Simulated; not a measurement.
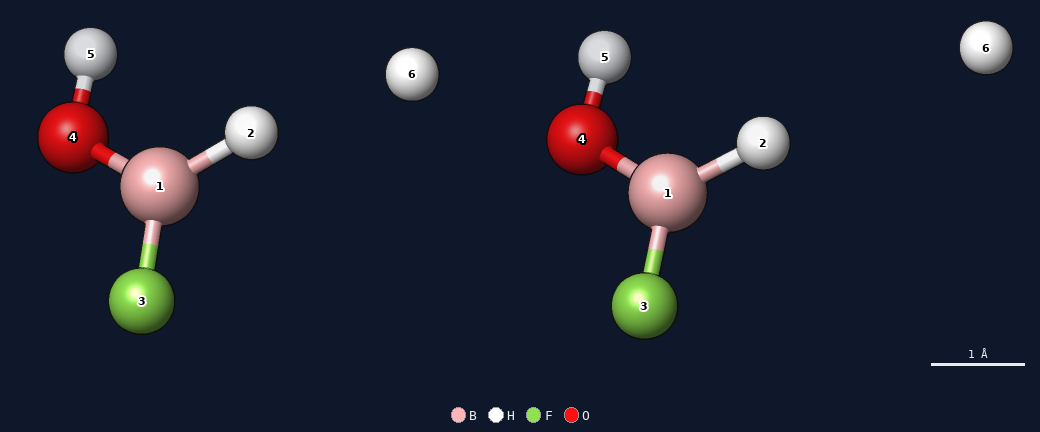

Two geometries of BH3OF (multiplicity 2), drawn at one scale. One is the start of a relaxation, the other its converged end. A ball-and-stick model, seen at a tilt.

These are results of UKS B3LYP-D4/def2-SVP, not measurements. Set-up: collinear spin; force threshold 0.03 eV/Å; at most 50 steps.

Question: Which geometry has the lower energy?

Answer: The right one is the relaxed one. The run was meant to prepare an end point of a later path (reaction) calculation, from a guessed geometry; whether the relaxed structure still is that end point isn't judged here. The atom that moves furthest after the best rigid fit is H6 (0.67 Å). Largest moves by element: H 0.67 Å, F 0.19 Å, B 0.15 Å, O 0.12 Å. Among the contacts that change: B1–H2 1.201 → 1.209 Å. After 9 accepted moves (11 points after the start) the energy has fallen by 0.034 eV. The largest force component goes from 0.38 to 0.0036 eV/Å. The line search rejected the trial steps at points 4, 9 of the run, counted from 0. The forces were under the threshold at step 7 (counted from 0), but the run went on from there. The run took 26 s on 1 thread of Arm Neoverse V1, with other jobs on the host, peak memory 0.14 GiB.
